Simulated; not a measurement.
# Run report: BC8, geometry relaxation (part 1 of 3)

- system: BC8 (slab, 9 atoms in the cell)
- method: DFT PBE+D3(BJ), scalar-relativistic, plane waves, PAW, PAW set soft_1, spin-polarised

The input holds or restrains some coordinates. Forces given for the steps count only the free coordinates.

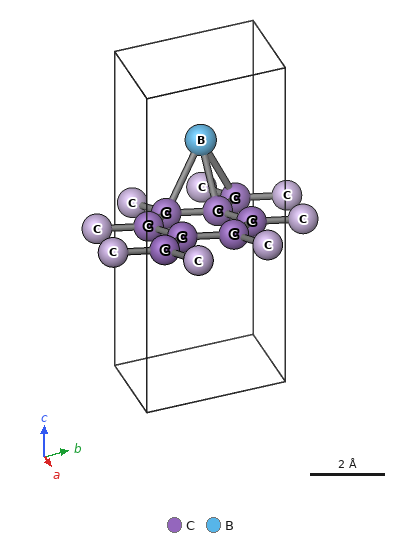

The structure as given in the input (ball-and-stick view of the cell of the calculation, with the vacuum cut short, seen slightly off an axis; neighbours outside the cell are drawn fainter). An atom can appear more than once, as a periodic image. Near neighbours in the periodic cell (some may lie outside the picture): C has 1 B at 1.98 to 2.22 Å and 3 C at 1.42 Å; C has 3 C at 1.42 Å; B has 3 C at 1.98 to 2.22 Å.

## Summary

- outcome: converged under the restraints of the input
- electrons treated: 35
- free energy: −2158.8661 eV
- work function, top face: 5.04 eV
- work function, bottom face: 3.78 eV
- Fermi energy: −1.489 eV
- gap on the k-point mesh: none (metallic)
- net moment of the cell: 0.00 μB
- integrated absolute moment: 0.00 μB
- final volume: 326.44 Å³
- work function (upper face): 5.04 eV
- largest force (length of the vector) at the end, held atoms and coordinates included: 0.851 eV/Å
- hardware: 1 thread of Intel Xeon @ 2.50GHz (Skylake/Cascade Lake), 32 GiB of memory available, shared host
- wall time: 2.2 min
- peak memory: 0.62 GiB

## Remarks

The program warns: some starting moments were not kept.

## Input file
```yaml
crystal:
  lattice:
    - [4.9314011433, 1.0e-10, 0.0]
    - [-2.4657005717, 4.2707186663, 0.0]
    - [0.0, 0.0, 15.5]
  atoms:
    - { symbol: C, position: [0.1666666667, 0.3333333333, 0.2580645161] }
    - { symbol: C, position: [0.1666666667, 0.8333333333, 0.2580645161] }
    - { symbol: C, position: [0.6666666667, 0.3333333333, 0.2580645161] }
    - { symbol: C, position: [0.6666666667, 0.8333333333, 0.2580645161] }
    - { symbol: C, position: [0.3333333333, 0.1666666667, 0.2580645161] }
    - { symbol: C, position: [0.3333333333, 0.6666666667, 0.2580645161] }
    - { symbol: C, position: [0.8333333333, 0.1666666667, 0.2580645161] }
    - { symbol: C, position: [0.8333333333, 0.6666666667, 0.2580645161] }
    - { symbol: B, position: [0.1666666667, 0.5833333333, 0.3772764343], spin: 1.0 }
basis:
  ecutwfc: 420
kpoints:
  mp_grid: { grid: [6, 6, 1] }
hamiltonian:
  xc: pbe
  pseudopotentials: { kind: paw, paw: { folder: soft_1 } }
  dispersion: d3bj
scf:
  occupations: { method: gaussian, width: 0.1 }
output:
  forces: true
  eigenvalues: true
  populations: true
magnetization:
  spin_polarized: true
relax:
  adjacent_minimum: "off"
  f_tol: 0.025
  max_steps: 16
  constraints: [{ sites: [0, 1, 2, 3, 4, 5, 6, 7] }, { sites: [8], fix: xy }]
efield:
  axis: 3
  dipole_correction: true
  ramp_width: 0.04
```

Run as:
```bash
dft run input.yaml --threads 1 --pin off --max-ram 3072MiB --backend cpu --events-out ev --progress --plain --runs-dir out
```

## Log
```
Engine: dft, x86_64-unknown-linux-gnu
Pseudopotentials: kind: paw
Pseudopotential: C, paw, valence charge 4, recommended cutoff 420 eV (normal), [file]
Pseudopotential: B, paw, valence charge 3, recommended cutoff 420 eV (normal), [file]
Functional definition: PBE
  parameter kappa = 0.804
  parameter beta = 0.06672455060314922
  exchange = pbe_x(kappa = kappa, mu = beta*pi^2/3)
  correlation = pbe_c(beta = beta)
Crystal: 9 atoms, lattice volume = 326.440 Å³
Basis set: ecut = 420 eV, 6429 PW (Γ), exchange–correlation on 72×72×216 points (8 copies of the dense FFT grid, shifted against one another)
Bands: 27, of which v1, the nominal top of the filled ones, is band 18 counted from 1 (17 counted from 0)
Symmetry: 2 space group operations
k-points: 13 of 36 (time reversal used)
Non-local potential: C, projectors of the file, l = 0: 2, l = 1: 2, l = 2: 1
Non-local potential: B, projectors of the file, l = 0: 2, l = 1: 2, l = 2: 1
PAW form: soft (Blöchl's): semilocal exchange-correlation on the pseudo side does not see the compensation charge
PAW one-centre angular grid: C, 110 points (default); XC on 64 Gauss nodes
PAW one-centre angular grid: B, 110 points (default); XC on 64 Gauss nodes
Initial density: superposition of atomic densities (neutral atoms: chi_scale 0, normalization atom)
Starting moments: Σ|m| = 1 μB on 1 of 9 sites
Initial wavefunctions: pseudopotential atomic-orbital guess
Functional: x = pbe(κ = 0.804, μ = 0.2195149727645171), c = pbe(β = 0.06672455060314922)
SCF iter   1: F=—  HF=-2163.941744 eV  |F-HF|=—  |Δ(HF+E_count)|=         —  Δρ=3.25e-2 (↑3.25e-2 ↓3.04e-2)  dr2=1.50e1  dr2_m=1.30e-1  M=0.139 μB ∫|m|=0.179 μB  β_m=0.30  ethr=3.10e-3  p=-0.000 e·Å  D=-5.37e-7 V/Å  ΔV_dip=0.00 eV  dr2_dipole=2.77e-1  V_vac-E_F(+/−)=7.11/7.11 eV  ⟨swp⟩=9.1  Hψ=4485  notcnv=0  defer=5
efield: sawtooth ramp at fractional position 0.7977 (placed from the atoms, in the widest stretch of the axis that holds none; the zero of the levels goes with the place), width 0.0400; the density the first Hamiltonian is built on has a dipole p = -0.000 e·Å; the dipole correction subtracts the counter field D = -5.37e-7 V/Å, which shifts the + side's vacuum level by +0.00 eV against the − side's; the planar-averaged density in the ramp window peaks in size at 5.9e-7 e/Å³
preconditioner: auto → LDOS  [metal: Δε(μ)=0.057 eV  Ē_g=14.445 eV  σ=0.100 eV  W_gap=0.30  n_scr=38 (ndim 8)  ℏωp=11.8 eV  f_vac=0.658  D(μ)=1.08/eV (n_scr^D=2)]
spin=Collinear: LDOS preconditioning applied to the charge; magnetization (m = ρ↑ − ρ↓) channel mixes plain (no charge-response kernel on spin).
SCF iter   2: F=—  HF=-2160.761051 eV  |F-HF|=—  |Δ(HF+E_count)|=    3.18e0  Δρ=2.09e-2 (↑2.09e-2 ↓1.92e-2)  dr2=6.19e0  dr2_m=6.81e-2  M=0.148 μB ∫|m|=0.169 μB  β_m=0.30  ethr=3.10e-3  p=-0.058 e·Å  D=-3.19e-2 V/Å  ΔV_dip=0.49 eV  dr2_dipole=1.44e-1  V_vac-E_F(+/−)=6.36/5.86 eV  ⟨swp⟩=2.0  Hψ=1490  notcnv=0  defer=107  κ⁻¹=1.0e0(r=1)
SCF iter   3: F=—  HF=-2158.789597 eV  |F-HF|=—  |Δ(HF+E_count)|=    1.97e0  Δρ=4.53e-3 (↑3.68e-3 ↓4.53e-3)  dr2=1.23e-1  dr2_m=1.47e-2  M=0.456 μB ∫|m|=0.464 μB  β_m=0.30  ethr=3.10e-3  p=-0.138 e·Å  D=-7.65e-2 V/Å  ΔV_dip=1.19 eV  dr2_dipole=2.03e-3  V_vac-E_F(+/−)=4.98/3.80 eV  ⟨swp⟩=4.3  Hψ=1860  notcnv=0  defer=65  κ⁻¹=4.4e-3(r=2)
SCF iter   4: F=—  HF=-2158.800093 eV  |F-HF|=—  |Δ(HF+E_count)|=   1.05e-2  Δρ=3.22e-3 (↑2.80e-3 ↓3.22e-3)  dr2=4.16e-2  dr2_m=1.04e-2  M=0.412 μB ∫|m|=0.419 μB  β_m=0.30  ethr=3.52e-4  p=-0.132 e·Å  D=-7.32e-2 V/Å  ΔV_dip=1.13 eV  dr2_dipole=5.99e-6  V_vac-E_F(+/−)=5.03/3.89 eV  ⟨swp⟩=3.1  Hψ=1391  notcnv=0  defer=66  κ⁻¹=1.0e-3(r=3)
SCF iter   5: F=—  HF=-2158.832377 eV  |F-HF|=—  |Δ(HF+E_count)|=   3.23e-2  Δρ=1.74e-3 (↑1.40e-3 ↓1.74e-3)  dr2=3.84e-3  dr2_m=6.61e-3  M=0.390 μB ∫|m|=0.397 μB  β_m=0.30  ethr=1.19e-4  p=-0.129 e·Å  D=-7.17e-2 V/Å  ΔV_dip=1.11 eV  dr2_dipole=9.54e-5  V_vac-E_F(+/−)=4.90/3.79 eV  ⟨swp⟩=3.0  Hψ=1183  notcnv=0  defer=66  κ⁻¹=2.0e-5(r=4)
SCF iter   6: F=—  HF=-2158.839412 eV  |F-HF|=—  |Δ(HF+E_count)|=   7.04e-3  Δρ=1.36e-3 (↑1.07e-3 ↓1.36e-3)  dr2=2.12e-3  dr2_m=4.12e-3  M=0.373 μB ∫|m|=0.379 μB  β_m=0.30  ethr=1.10e-5  p=-0.134 e·Å  D=-7.41e-2 V/Å  ΔV_dip=1.15 eV  dr2_dipole=3.35e-5  V_vac-E_F(+/−)=4.88/3.73 eV  ⟨swp⟩=2.5  Hψ=1219  notcnv=0  defer=66  κ⁻¹=1.1e-5(r=5)
SCF iter   7: F=—  HF=-2158.842815 eV  |F-HF|=—  |Δ(HF+E_count)|=   3.40e-3  Δρ=1.00e-3 (↑1.00e-3 ↓9.91e-4)  dr2=3.91e-4  dr2_m=2.89e-3  M=0.347 μB ∫|m|=0.353 μB  β_m=0.30  ethr=6.06e-6  p=-0.132 e·Å  D=-7.34e-2 V/Å  ΔV_dip=1.14 eV  dr2_dipole=3.08e-5  V_vac-E_F(+/−)=4.88/3.75 eV  ⟨swp⟩=2.7  Hψ=1212  notcnv=0  defer=66  κ⁻¹=2.5e-6(r=6)
SCF iter   8: F=—  HF=-2158.845516 eV  |F-HF|=—  |Δ(HF+E_count)|=   2.70e-3  Δρ=8.08e-4 (↑7.74e-4 ↓8.08e-4)  dr2=1.52e-4  dr2_m=1.84e-3  M=0.332 μB ∫|m|=0.339 μB  β_m=0.30  ethr=1.12e-6  p=-0.131 e·Å  D=-7.25e-2 V/Å  ΔV_dip=1.12 eV  dr2_dipole=3.04e-8  V_vac-E_F(+/−)=4.86/3.74 eV  ⟨swp⟩=2.0  Hψ=1211  notcnv=0  defer=66  κ⁻¹=2.8e-7(r=7)
SCF iter   9: F=—  HF=-2158.847064 eV  |F-HF|=—  |Δ(HF+E_count)|=   1.55e-3  Δρ=6.84e-4 (↑6.84e-4 ↓6.34e-4)  dr2=7.40e-5  dr2_m=1.29e-3  M=0.313 μB ∫|m|=0.320 μB  β_m=1.20  ethr=4.33e-7  p=-0.130 e·Å  D=-7.21e-2 V/Å  ΔV_dip=1.12 eV  dr2_dipole=1.05e-5  V_vac-E_F(+/−)=4.86/3.75 eV  ⟨swp⟩=2.1  Hψ=1072  notcnv=0  defer=66
Mixer restart at iter 9: flushing history
spin-set hold released at iteration 9 (site moments contracting): the magnetisation degrees of freedom join the quasi-Newton model from the next iteration; the mixer history was flushed
SCF iter  10: F=—  HF=-2158.850442 eV  |F-HF|=—  |Δ(HF+E_count)|=   3.38e-3  Δρ=4.05e-4 (↑4.05e-4 ↓2.96e-4)  dr2=6.19e-4  dr2_m=3.27e-4  M=0.242 μB ∫|m|=0.248 μB  β_m=0.40  ethr=2.12e-7  p=-0.130 e·Å  D=-7.20e-2 V/Å  ΔV_dip=1.12 eV  dr2_dipole=9.32e-5  V_vac-E_F(+/−)=4.86/3.75 eV  ⟨swp⟩=3.0  Hψ=1364  notcnv=0  defer=66
density mixer auto → msr1: a metal under ldos (density of states about μ 0.59 of a free-electron gas's, 38 screened modes)
SCF iter  11: F=—  HF=-2158.850461 eV  |F-HF|=—  |Δ(HF+E_count)|=   1.89e-5  Δρ=3.69e-4 (↑3.69e-4 ↓2.66e-4)  dr2=4.89e-4  dr2_m=2.73e-4  M=0.235 μB ∫|m|=0.240 μB  β_m=0.70  ethr=2.12e-7  p=-0.129 e·Å  D=-7.17e-2 V/Å  ΔV_dip=1.11 eV  dr2_dipole=7.45e-5  V_vac-E_F(+/−)=4.86/3.75 eV  ⟨swp⟩=2.5  Hψ=966  notcnv=0  defer=66
SCF iter  12: F=—  HF=-2158.851389 eV  |F-HF|=—  |Δ(HF+E_count)|=   9.28e-4  Δρ=1.56e-4 (↑1.56e-4 ↓1.24e-4)  dr2=1.00e-4  dr2_m=5.32e-5  M=0.153 μB ∫|m|=0.156 μB  β_m=0.85  ethr=2.12e-7  p=-0.127 e·Å  D=-7.02e-2 V/Å  ΔV_dip=1.09 eV  dr2_dipole=1.38e-5  V_vac-E_F(+/−)=4.85/3.76 eV  ⟨swp⟩=3.2  Hψ=1389  notcnv=0  defer=66
SCF iter  13: F=—  HF=-2158.851836 eV  |F-HF|=—  |Δ(HF+E_count)|=   4.47e-4  Δρ=7.27e-5 (↑6.21e-5 ↓7.27e-5)  dr2=1.69e-5  dr2_m=1.10e-5  M=0.070 μB ∫|m|=0.071 μB  β_m=0.93  ethr=2.12e-7  p=-0.125 e·Å  D=-6.91e-2 V/Å  ΔV_dip=1.07 eV  dr2_dipole=1.40e-6  V_vac-E_F(+/−)=4.83/3.76 eV  ⟨swp⟩=3.5  Hψ=1470  notcnv=0  defer=66
SCF iter  14: F=—  HF=-2158.851882 eV  |F-HF|=—  |Δ(HF+E_count)|=   4.60e-5  Δρ=5.40e-5 (↑4.42e-5 ↓5.40e-5)  dr2=5.82e-6  dr2_m=6.54e-6  M=0.054 μB ∫|m|=0.055 μB  β_m=0.96  ethr=4.46e-8  p=-0.125 e·Å  D=-6.92e-2 V/Å  ΔV_dip=1.07 eV  dr2_dipole=5.76e-7  V_vac-E_F(+/−)=4.84/3.76 eV  ⟨swp⟩=21.2  Hψ=4890  notcnv=0
SCF iter  15: F=—  HF=-2158.851934 eV  |F-HF|=—  |Δ(HF+E_count)|=   5.17e-5  Δρ=2.85e-5 (↑2.85e-5 ↓2.59e-5)  dr2=6.02e-6  dr2_m=1.50e-6  M=0.027 μB ∫|m|=0.028 μB  β_m=0.90  ethr=1.66e-8  p=-0.125 e·Å  D=-6.92e-2 V/Å  ΔV_dip=1.07 eV  dr2_dipole=5.04e-7  V_vac-E_F(+/−)=4.84/3.76 eV  ⟨swp⟩=11.9  Hψ=3862  notcnv=0
SCF iter  16: F=—  HF=-2158.851947 eV  |F-HF|=—  |Δ(HF+E_count)|=   1.28e-5  Δρ=1.24e-5 (↑1.08e-5 ↓1.24e-5)  dr2=1.21e-6  dr2_m=2.80e-7  M=0.013 μB ∫|m|=0.013 μB  β_m=0.95  ethr=1.66e-8  p=-0.125 e·Å  D=-6.92e-2 V/Å  ΔV_dip=1.07 eV  dr2_dipole=1.10e-7  V_vac-E_F(+/−)=4.84/3.76 eV  ⟨swp⟩=10.3  Hψ=3400  notcnv=0
SCF iter  17: F=—  HF=-2158.851951 eV  |F-HF|=—  |Δ(HF+E_count)|=   3.63e-6  Δρ=5.28e-6 (↑5.28e-6 ↓4.49e-6)  dr2=4.10e-7  dr2_m=2.14e-8  M=0.003 μB ∫|m|=0.003 μB  β_m=0.95  ethr=3.46e-9  p=-0.125 e·Å  D=-6.92e-2 V/Å  ΔV_dip=1.07 eV  dr2_dipole=2.05e-8  V_vac-E_F(+/−)=4.84/3.76 eV  ⟨swp⟩=9.0  Hψ=3191  notcnv=0
SCF iter  18: F=-2158.851951 eV  HF=-2158.851951 eV  |F-HF|=1.86e-7  |Δ(HF+E_count)|=   5.33e-7  Δρ=2.05e-6 (↑2.05e-6 ↓1.92e-6)  dr2=4.88e-8  dr2_m=9.58e-10  M=-0.000 μB ∫|m|=0.000 μB  ethr=1.17e-9  p=-0.125 e·Å  D=-6.93e-2 V/Å  ΔV_dip=1.07 eV  dr2_dipole=6.63e-11  V_vac-E_F(+/−)=4.84/3.76 eV  ⟨swp⟩=8.7  Hψ=2803  notcnv=0
WARN: the starting moments were not kept: the SCF closed with an absolute magnetisation of 2.1e-4 μB, where they sum to 1 μB in size (1 site). That is at most 0.1 of that sum. Measured as dr2_m measures the in/out step, that magnetisation stands 4.6e-9 eV from none, at or under the dr2_threshold of 1.6e-5 eV: it is no larger than a step whose dr2_m would equal this threshold. The system may hold no moment; this SCF shows only that its start led to no more than that. To try another start: raise the starting moments (crystal.atoms[].spin, magnetization.per_species, magnetization.initial_magnetization, or on a non-collinear deck that types none of these the spinor_matrix: blocks that start its atoms; where the total moment is fixed, keep their sum and leave initial_magnetization as it is; typed ones take the place of any that the run laid by itself, positive ones on a crystal's lanthanoids without a Hubbard term where scf.initial_density.shell_occupations: [] is typed) or, if the notice of its spin-set hold's release reads "site moments contracting" or "site moments show no strong build", lengthen the hold (scf.mixing.spin_hold: { on: { confirm: 4 } }). Each may lead to a state that holds a moment. A second SCF, from the converged charge density, with the starting moments and any scf.initial_density.shell_occupations laid on it anew, would have followed, and was not run: the deck does not ask for one (magnetization.retry_lost_moments is false, the default). To let it run, set magnetization.retry_lost_moments: true and run the deck again, where that key's refused combinations let it; where memory then withholds it, that run's warning says so.
SCF 1 converged in 18 iterations: F = -2158.851951 eV  dr2 = 4.88e-8
  greatest PAW one-centre occupation: 0.673 electrons in one spin orbital (limit 2), on the C atom at site 5 (counted from 0), in its partial waves of l = 0
relax step   1: F+E_penalty+E_count = -2158.85195124 eV  Δ(F+E_penalty+E_count) = +0.000e0 eV  max|allowed force component| = 4.485e-1 eV/Å  Δτ_max = 0.0000 Å  (18 SCF iters, dr2 threshold 1.56e-5 eV, accepted)
Initial density: handed on by an earlier stage of this run
Starting moments: Σ|m| = 1 μB on 1 of 9 sites; this step starts from the density that it was given
Initial wavefunctions: those handed on with the density
iter 1 solved again at ethr=5.19e-5 eV; its pass at ethr=3.10e-3 eV (dr2=1.82e-2 eV) is discarded
```
